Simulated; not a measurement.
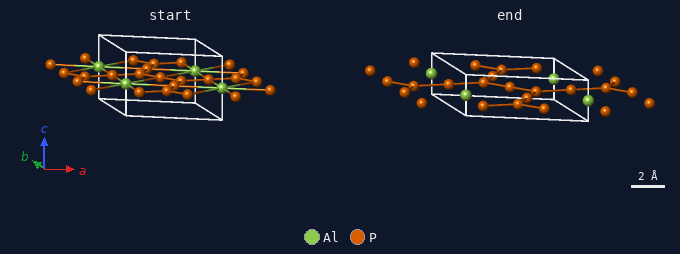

The structure of solid AlP5 (a generated structure, set up in P6/mmm) (coarse preliminary run) before (left) and after (right) a relaxation, at one scale.

Style: ball-and-stick. Shown: the cell of the calculation, slightly off an axis.

Method: DFT PBE, scalar-relativistic, plane waves, PAW. Set-up: plane-wave cutoff 420 eV; k-point mesh 3 × 3 × 4; occupations gaussian; smearing width 0.1 eV; no spin polarisation; cell and atoms relaxed; force threshold 0.04 eV/Å; at most 70 steps.

Summarise the run.

The atoms keep their places relative to the cell (all moves are under 0.005 Å). The drawn cell changes as follows: a = b 6.018 → 7.656 Å (+27.2 %), c 3.928 → 2.532 Å (−35.5 %); the volume changes by +4.3 %. Near-neighbour distances that change, for instance: P–P 3.928 → 2.532 Å, Al–Al 3.928 → 2.532 Å, Al–P 3.009 → 3.828 Å, P–P 1.737 → 2.210 Å. The space group stays P6/mmm (No. 191). After 15 accepted moves (17 points after the start) the energy has fallen by 2346 meV per atom. All forces vanish by symmetry, so only the cell relaxes. The pressure goes from 57.83 to 0.02 GPa. At 2 points the geometry stayed and the basis and grid were re-selected for the new cell (energy shift of 35.7 meV per atom at most each time).

Limits of the set-up: the k-point mesh may be coarse for a cell with partly filled bands.

Timing: the PBE cell relaxation behind this (6 atoms in its input) took 2.2 min (wall time) on one thread of Intel Xeon at 2.5 GHz (Skylake/Cascade Lake), with a peak memory of 0.38 GiB. The command was `dft run input.yaml --threads 1 --pin off --max-ram 2560MiB --backend cpu --events-out ev --progress --plain --runs-dir out`. The host was shared, and the program was a development build.
